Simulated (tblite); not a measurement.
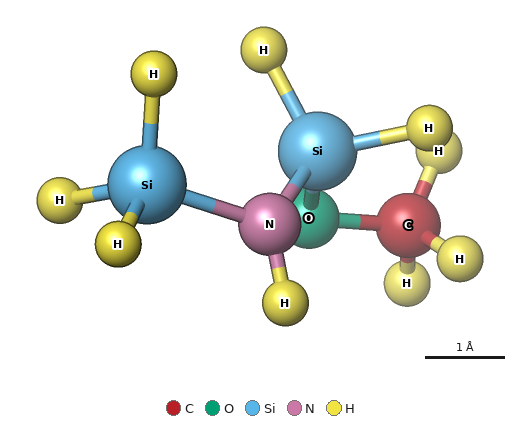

Fig. 1: The starting structure (ball-and-stick view, seen at a tilt).

**Geometry relaxation, with input and output: CH9NOSi2 (part 1 of 4)**

- system: CH9NOSi2, SMILES CO[SiH2]N[SiH3]
- method: GFN2-xTB geometry optimisation, gas phase (tblite 0.8.0)

It belongs to a series of runs on one base structure; here: constitutional isomer.

## The input
```
{"job": {"kind": "relax", "xc": "GFN2-xTB", "basis": "xTB"}, "charge": 0, "multiplicity": 1}
C     -2.619300    -0.304800     0.246100
O     -1.393000    -0.842900     0.566900
Si    -0.262600     0.448900     0.696500
N      1.090700     0.264100    -0.402700
Si     2.615700    -0.217300     0.342300
H     -3.105000     0.242800     1.078700
H     -2.466800     0.347700    -0.654500
H     -3.297500    -1.125200    -0.067800
H     -0.959000     1.711100     0.347600
H      0.188600     0.583000     2.087400
H      0.884200    -0.115100    -1.331900
H      2.592200    -1.575200     0.919500
H      2.998800     0.795300     1.356600
H      3.732600    -0.212700    -0.647200
```

The first line tells a small driver script what to run in tblite; the rest is the geometry in Å.

Hardware: 1 CPU thread, shared host.

Command:
```bash
OMP_NUM_THREADS=1 python <driver script> task.json out
```

## Output
```
step      E/eV     max force
  0    -469.27891    2.457
  1    -469.42498    1.403
  2    -469.51816    0.895
  3    -469.56173    0.715
  4    -469.61831    0.462
  5    -469.64240    0.481
  6    -469.70343    0.540
  7    -469.73169    0.438
  8    -469.75491    0.372
  9    -469.76777    0.299
 10    -469.78165    0.310
 11    -469.79943    0.396
 12    -469.82180    0.366
 13    -469.84119    0.273
 14    -469.85368    0.313
 15    -469.86485    0.267
 16    -469.87464    0.227
 17    -469.88035    0.211
 18    -469.88338    0.139
 19    -469.88584    0.139
 20    -469.88890    0.156
 21    -469.89237    0.187
 22    -469.89628    0.153
 23    -469.90018    0.141
 24    -469.90323    0.113
 25    -469.90561    0.132
 26    -469.90806    0.140
 27    -469.91076    0.121
 28    -469.91387    0.139
 29    -469.91685    0.141
 30    -469.91915    0.115
 31    -469.92124    0.116
 32    -469.92408    0.170
 33    -469.92725    0.149
 34    -469.92954    0.140
 35    -469.93119    0.083
 36    -469.93235    0.076
 37    -469.93353    0.081
 38    -469.93548    0.125
 39    -469.93788    0.145
 40    -469.93984    0.110
 41    -469.94106    0.097
 42    -469.94193    0.075
 43    -469.94268    0.072
 44    -469.94342    0.088
 45    -469.94418    0.078
 46    -469.94521    0.095
 47    -469.94684    0.104
 48    -469.94900    0.102
 49    -469.95091    0.091
 50    -469.95219    0.098
 51    -469.95318    0.092
 52    -469.95455    0.095
 53    -469.95619    0.109
 54    -469.95768    0.104
 55    -469.95862    0.086
 56    -469.95921    0.073
 57    -469.95964    0.051
 58    -469.96003    0.041
 59    -469.96024    0.033
 60    -469.96043    0.037
 61    -469.96070    0.051
 62    -469.96113    0.056
 63    -469.96164    0.055
 64    -469.96207    0.057
 65    -469.96239    0.046
 66    -469.96273    0.050
 67    -469.96321    0.055
 68    -469.96385    0.061
 69    -469.96455    0.065
 70    -469.96516    0.080
 71    -469.96584    0.095
 72    -469.96678    0.088
 73    -469.96807    0.106
 74    -469.96964    0.113
 75    -469.97148    0.091
 76    -469.97251    0.048
 77    -469.97320    0.050
 78    -469.97374    0.052
 79    -469.97426    0.066
 80    -469.97499    0.088
 81    -469.97578    0.077
 82    -469.97708    0.065
 83    -469.97954    0.076
 84    -469.98046    0.083
 85    -469.98136    0.095
 86    -469.98226    0.101
 87    -469.98339    0.088
 88    -469.98420    0.062
 89    -469.98462    0.051
 90    -469.98511    0.055
 91    -469.98568    0.063
 92    -469.98637    0.071
 93    -469.98730    0.083
 94    -469.98858    0.094
 95    -469.99024    0.093
 96    -469.99197    0.081
 97    -469.99331    0.103
 98    -469.99102    0.197
 99    -469.99452    0.072
100    -469.99468    0.165
101    -469.99534    0.068
102    -469.99607    0.047
103    -469.99683    0.075
104    -469.99776    0.071
105    -469.99828    0.056
106    -469.99852    0.025
107    -469.99862    0.021
108    -469.99870    0.020
109    -469.99877    0.020
110    -469.99884    0.021
111    -469.99889    0.018
112    -469.99894    0.015
113    -469.99897    0.015
114    -469.99901    0.018
115    -469.99905    0.018
116    -469.99915    0.023
117    -469.99926    0.027
118    -469.99934    0.018
119    -469.99939    0.017
120    -469.99943    0.021
121    -469.99948    0.024
122    -469.99962    0.033
123    -469.99986    0.045
124    -470.00022    0.060
125    -470.00060    0.076
126    -470.00094    0.073
127    -470.00118    0.048
128    -470.00139    0.050
129    -470.00169    0.043
130    -470.00211    0.045
131    -470.00247    0.067
132    -470.00284    0.082
133    -470.00333    0.070
134    -470.00372    0.050
135    -470.00401    0.034
136    -470.00418    0.057
137    -470.00427    0.045
138    -470.00444    0.028
139    -470.00451    0.027
140    -470.00458    0.022
141    -470.00463    0.024
142    -470.00470    0.022
143    -470.00477    0.023
144    -470.00483    0.017
145    -470.00487    0.024
146    -470.00491    0.020
147    -470.00495    0.017
148    -470.00498    0.013
149    -470.00499    0.013
150    -470.00502    0.009
```

## Trajectory as extended XYZ (Å, eV, eV/Å), 57 of the 151 frames kept, from step=0 to step=150
```
14
Properties=species:S:1:pos:R:3:forces:R:3 step=0 energy=-469.27891
C    -2.6193   -0.3048    0.2461   -1.2550  -0.2200  -1.2450
O    -1.3930   -0.8429    0.5669    1.6920   1.7140   0.4840
Si   -0.2626    0.4489    0.6965   -0.1090  -0.7920  -0.1730
N     1.0907    0.2641   -0.4027    0.0310  -0.5020   0.6040
Si    2.6157   -0.2173    0.3423    0.3650   0.1440  -0.3970
H    -3.1050    0.2428    1.0787    0.3710  -0.1490  -0.4660
H    -2.4668    0.3477   -0.6545   -0.7590  -0.2240   0.7810
H    -3.2975   -1.1252   -0.0678    0.2690   0.2510   0.2550
H    -0.9590    1.7111    0.3476    0.2590  -0.2280  -0.0490
H     0.1886    0.5830    2.0874   -0.1150  -0.2210  -0.2330
H     0.8842   -0.1151   -1.3319    0.1920   0.2440   0.6240
H     2.5922   -1.5752    0.9195   -0.0900   0.1950  -0.0050
H     2.9988    0.7953    1.3566   -0.3270  -0.2500  -0.2300
H     3.7326   -0.2127   -0.6472   -0.5250   0.0390   0.0510
14
Properties=species:S:1:pos:R:3:forces:R:3 step=3 energy=-469.56173
C    -2.6449   -0.3143    0.2141    0.3400  -0.0610   0.2450
O    -1.3500   -0.7538    0.5783   -0.5700  -0.0350  -0.1990
Si   -0.2530    0.4328    0.6941    0.3220   0.6210   0.1470
N     1.0988    0.2319   -0.3631    0.1830  -0.2470   0.2210
Si    2.6316   -0.2129    0.3262    0.0800  -0.1490   0.1510
H    -3.0863    0.2321    1.0475   -0.1000   0.0110  -0.0420
H    -2.5159    0.3463   -0.6286   -0.4770   0.2610  -0.3100
H    -3.2909   -1.1345   -0.0591    0.0590  -0.4300   0.0220
H    -0.9390    1.6950    0.3435    0.2430  -0.0220  -0.1070
H     0.1823    0.5676    2.0732    0.0390  -0.1580   0.0810
H     0.8963   -0.1012   -1.2969    0.1040   0.0810   0.1620
H     2.5873   -1.5612    0.9185   -0.0080   0.0980   0.0060
H     2.9779    0.7813    1.3435   -0.1630  -0.0160  -0.0200
H     3.7053   -0.2097   -0.6535   -0.0530   0.0460  -0.3570
14
Properties=species:S:1:pos:R:3:forces:R:3 step=5 energy=-469.64240
C    -2.6424   -0.3214    0.2090   -0.2820   0.1520  -0.1710
O    -1.3576   -0.7096    0.5711    0.2300  -0.1740  -0.1370
Si   -0.2304    0.4626    0.7025   -0.2270  -0.0730   0.0650
N     1.1149    0.1983   -0.3274    0.0200  -0.0030  -0.0170
Si    2.6489   -0.2220    0.3285    0.2430  -0.1330   0.0970
H    -3.0863    0.2279    1.0306   -0.3310   0.0570   0.2250
H    -2.5773    0.3623   -0.6366   -0.3010  -0.0310  -0.1980
H    -3.2799   -1.1684   -0.0517    0.2900  -0.1040   0.0900
H    -0.9116    1.6898    0.3320    0.0760   0.4310  -0.1990
H     0.1831    0.5481    2.0756    0.1390  -0.0780   0.3810
H     0.9102   -0.0884   -1.2686    0.0480  -0.0100  -0.0950
H     2.5847   -1.5495    0.9199    0.0720  -0.2250   0.1370
H     2.9558    0.7744    1.3368   -0.0010   0.1530   0.1570
H     3.6871   -0.2046   -0.6839    0.0240   0.0370  -0.3360
14
Properties=species:S:1:pos:R:3:forces:R:3 step=8 energy=-469.75491
C    -2.6731   -0.3095    0.1902   -0.0780  -0.0010   0.1070
O    -1.3568   -0.6547    0.5266   -0.1380   0.2380  -0.2510
Si   -0.2198    0.4982    0.7283   -0.0280  -0.0400  -0.0260
N     1.1391    0.1466   -0.2717   -0.0720   0.0810   0.0110
Si    2.7058   -0.2475    0.3389   -0.1590   0.0630  -0.0480
H    -3.1349    0.2204    1.0296   -0.1210  -0.1670  -0.0270
H    -2.7139    0.3712   -0.6732    0.0490  -0.2880   0.0990
H    -3.2194   -1.2311   -0.0273    0.0290   0.1540   0.0240
H    -0.8521    1.7488    0.2853    0.2110   0.1210   0.0470
H     0.2008    0.5063    2.1268   -0.0870   0.0200  -0.1130
H     0.9408   -0.0695   -1.2351    0.0260  -0.0090   0.0250
H     2.5983   -1.5724    0.9461    0.2620  -0.1100   0.0550
H     2.9265    0.7848    1.3497    0.1960  -0.0410   0.0070
H     3.6582   -0.1921   -0.7765   -0.0920  -0.0220   0.0890
14
Properties=species:S:1:pos:R:3:forces:R:3 step=11 energy=-469.79943
C    -2.7000   -0.3040    0.1947    0.0680  -0.1200  -0.0150
O    -1.3693   -0.6052    0.4715    0.0670  -0.0240   0.0520
Si   -0.2239    0.5114    0.7338    0.0250   0.3100  -0.1090
N     1.1377    0.1396   -0.2516    0.0300   0.0000  -0.0150
Si    2.7083   -0.2527    0.3419   -0.0420  -0.1220   0.1660
H    -3.1804    0.1955    1.0343   -0.0420   0.0140   0.0940
H    -2.7657    0.3357   -0.6807   -0.1100   0.1590  -0.1320
H    -3.1942   -1.2414   -0.0137   -0.2970  -0.2600  -0.0250
H    -0.7930    1.7977    0.2739    0.2020  -0.0270   0.1520
H     0.1945    0.4926    2.1342   -0.1350   0.0250  -0.1270
H     0.9561   -0.0642   -1.2204   -0.0460  -0.0100   0.0150
H     2.6488   -1.5977    0.9647    0.2170   0.2320  -0.1160
H     2.9484    0.7827    1.3568    0.1630  -0.1450  -0.0930
H     3.6321   -0.1906   -0.8014   -0.1010  -0.0320   0.1520
14
Properties=species:S:1:pos:R:3:forces:R:3 step=13 energy=-469.84119
C    -2.7330   -0.3108    0.1935   -0.0550  -0.1290  -0.2110
O    -1.3779   -0.5262    0.4053    0.0170  -0.1740   0.1770
Si   -0.2216    0.5556    0.7321   -0.0250   0.0550  -0.0850
N     1.1411    0.1226   -0.2178    0.0560  -0.0400  -0.0660
Si    2.7122   -0.2693    0.3569    0.1350  -0.0650   0.0710
H    -3.2381    0.1612    1.0407    0.1690   0.0210   0.0040
H    -2.8560    0.3041   -0.6972   -0.2060   0.1780  -0.0180
H    -3.1851   -1.2806    0.0043   -0.1560  -0.1480   0.0250
H    -0.6933    1.8584    0.2711    0.0240   0.2430   0.0980
H     0.1726    0.4735    2.1300   -0.1110   0.0680   0.0300
H     0.9746   -0.0551   -1.1924   -0.0930  -0.0350  -0.0670
H     2.7329   -1.6077    0.9787    0.1020   0.1320  -0.0800
H     2.9873    0.7644    1.3556    0.1520  -0.0620  -0.0020
H     3.5836   -0.1908   -0.8230   -0.0080  -0.0450   0.1260
14
Properties=species:S:1:pos:R:3:forces:R:3 step=16 energy=-469.87464
C    -2.7618   -0.3299    0.1779   -0.0490   0.0260   0.0040
O    -1.3914   -0.4868    0.3723   -0.0510  -0.0400   0.0060
Si   -0.2269    0.5892    0.7161   -0.0810  -0.1100  -0.0230
N     1.1452    0.1120   -0.2049   -0.0380  -0.0440   0.0080
Si    2.7180   -0.2816    0.3734    0.0030   0.1260  -0.0720
H    -3.2563    0.1323    1.0421    0.1660  -0.0150  -0.0840
H    -2.9360    0.2919   -0.7055   -0.1210  -0.0170   0.0640
H    -3.2022   -1.3181    0.0178    0.0660   0.0570  -0.0190
H    -0.6143    1.9340    0.2889   -0.0460   0.1020   0.0660
H     0.1356    0.4738    2.1221   -0.0970   0.0770   0.0260
H     0.9748   -0.0560   -1.1824   -0.0060  -0.0510  -0.0060
H     2.8166   -1.6044    0.9804   -0.0170  -0.1430   0.0600
H     3.0468    0.7421    1.3555    0.0810   0.0560   0.0930
H     3.5511   -0.1989   -0.8158    0.1890  -0.0240  -0.1240
14
Properties=species:S:1:pos:R:3:forces:R:3 step=19 energy=-469.88584
C    -2.7641   -0.3330    0.1732    0.0410   0.0090   0.0310
O    -1.3962   -0.5013    0.3773    0.0080   0.0460  -0.1310
Si   -0.2365    0.5836    0.7096    0.0080   0.0430   0.0100
N     1.1420    0.1092   -0.2093   -0.0100  -0.0310   0.0440
Si    2.7214   -0.2734    0.3700    0.0410  -0.0180  -0.0310
H    -3.2356    0.1334    1.0391   -0.0290   0.0270   0.0760
H    -2.9495    0.2966   -0.7012   -0.0220  -0.0320   0.0030
H    -3.2067   -1.3177    0.0147    0.0050   0.0120  -0.0260
H    -0.6192    1.9485    0.3033   -0.0220  -0.1070   0.0630
H     0.1186    0.4871    2.1223   -0.0930   0.0480  -0.0310
H     0.9696   -0.0645   -1.1870    0.0230  -0.0420   0.0480
H     2.8199   -1.6093    0.9806   -0.0360   0.0670  -0.0340
H     3.0641    0.7440    1.3635    0.0190  -0.0160  -0.0150
H     3.5714   -0.2039   -0.8182    0.0660  -0.0080  -0.0080
14
Properties=species:S:1:pos:R:3:forces:R:3 step=21 energy=-469.89237
C    -2.7713   -0.3339    0.1721   -0.0050   0.0240  -0.0010
O    -1.3993   -0.4824    0.3500    0.0010   0.0100  -0.1550
Si   -0.2407    0.5916    0.7081    0.0480   0.0000  -0.0150
N     1.1401    0.0959   -0.1954    0.0870  -0.0250   0.0180
Si    2.7318   -0.2714    0.3649    0.0750  -0.0640   0.0280
H    -3.2363    0.1289    1.0434   -0.0240  -0.0040   0.0850
H    -2.9879    0.2887   -0.7001    0.0220   0.0060  -0.0130
H    -3.2005   -1.3243    0.0150   -0.0150  -0.0100   0.0210
H    -0.6031    1.9601    0.3162   -0.0500  -0.0180   0.0090
H     0.0933    0.4950    2.1208   -0.0540   0.0230   0.0710
H     0.9753   -0.0716   -1.1751   -0.0120  -0.0400   0.0290
H     2.8330   -1.6112    0.9828   -0.0330   0.1590  -0.0920
H     3.0820    0.7413    1.3684   -0.0020  -0.0620  -0.0990
H     3.5829   -0.2072   -0.8331   -0.0380   0.0000   0.1130
14
Properties=species:S:1:pos:R:3:forces:R:3 step=24 energy=-469.90323
C    -2.7900   -0.3345    0.1692   -0.0210   0.0170  -0.0300
O    -1.4063   -0.4365    0.2716    0.0230  -0.0020  -0.0940
Si   -0.2429    0.6064    0.7011    0.0120  -0.0820   0.0250
N     1.1472    0.0685   -0.1655    0.0350   0.0340  -0.0260
Si    2.7566   -0.2734    0.3603   -0.0250   0.0360   0.0210
H    -3.2409    0.1134    1.0605    0.0930  -0.0550  -0.0170
H    -3.0640    0.2713   -0.6984   -0.0010   0.0770   0.0020
H    -3.1928   -1.3391    0.0214    0.0070   0.0080   0.0840
H    -0.5692    1.9886    0.3430   -0.0520   0.0620  -0.0730
H     0.0331    0.5121    2.1258   -0.0140  -0.0350   0.1060
H     0.9845   -0.0911   -1.1467   -0.0280  -0.0500  -0.0050
H     2.8650   -1.5982    0.9763   -0.0100  -0.0730  -0.0040
H     3.1241    0.7262    1.3632    0.0110   0.0400  -0.0540
H     3.5948   -0.2142   -0.8437   -0.0310   0.0220   0.0640
14
Properties=species:S:1:pos:R:3:forces:R:3 step=27 energy=-469.91076
C    -2.7882   -0.3295    0.1653    0.0830  -0.0180  -0.0190
O    -1.4010   -0.4389    0.2344    0.0620   0.0190  -0.0310
Si   -0.2422    0.5947    0.7034   -0.0360   0.1110   0.0330
N     1.1534    0.0678   -0.1650   -0.0890   0.0760   0.0020
Si    2.7630   -0.2687    0.3587   -0.0750  -0.0370   0.0300
H    -3.2161    0.1100    1.0698    0.0790   0.0100   0.0040
H    -3.0705    0.2840   -0.6942   -0.0460   0.0370   0.0280
H    -3.1925   -1.3340    0.0310   -0.0340  -0.0060   0.0110
H    -0.5907    1.9848    0.3458    0.0350  -0.1100  -0.0220
H     0.0083    0.5197    2.1434   -0.0260  -0.0690  -0.0770
H     0.9797   -0.1119   -1.1413   -0.0110  -0.0440   0.0140
H     2.8526   -1.5967    0.9667    0.0210  -0.0950   0.0320
H     3.1334    0.7314    1.3516    0.0230   0.0990   0.0330
H     3.6099   -0.2132   -0.8319    0.0130   0.0270  -0.0400
14
Properties=species:S:1:pos:R:3:forces:R:3 step=29 energy=-469.91685
C    -2.7820   -0.3274    0.1594    0.0910  -0.0010   0.0300
O    -1.3917   -0.4358    0.1964   -0.0200   0.0110  -0.0080
Si   -0.2451    0.5935    0.7074   -0.0460   0.0790  -0.0460
N     1.1519    0.0741   -0.1639   -0.0160   0.0530   0.0290
Si    2.7612   -0.2671    0.3611   -0.0130  -0.0620   0.0520
H    -3.1866    0.1049    1.0770    0.0720   0.0570   0.0260
H    -3.0844    0.2975   -0.6874   -0.0280  -0.0510   0.0630
H    -3.1953   -1.3310    0.0422    0.0050   0.0160  -0.0700
H    -0.6020    1.9781    0.3457    0.0460  -0.0570  -0.0060
H    -0.0174    0.5189    2.1527   -0.0210  -0.0850  -0.1100
H     0.9742   -0.1343   -1.1344   -0.0250  -0.0250   0.0490
H     2.8489   -1.6057    0.9619    0.0150   0.0290   0.0070
H     3.1467    0.7437    1.3437   -0.0270   0.0190   0.0040
H     3.6210   -0.2100   -0.8238   -0.0350   0.0160  -0.0200
```

Timing: the GFN2-xTB geometry optimisation behind this (14 atoms in its input) took 0.73 s of wall time on one thread of Arm Neoverse V2, with a peak memory of 0.18 GiB. The machine was shared, so the time is rough.
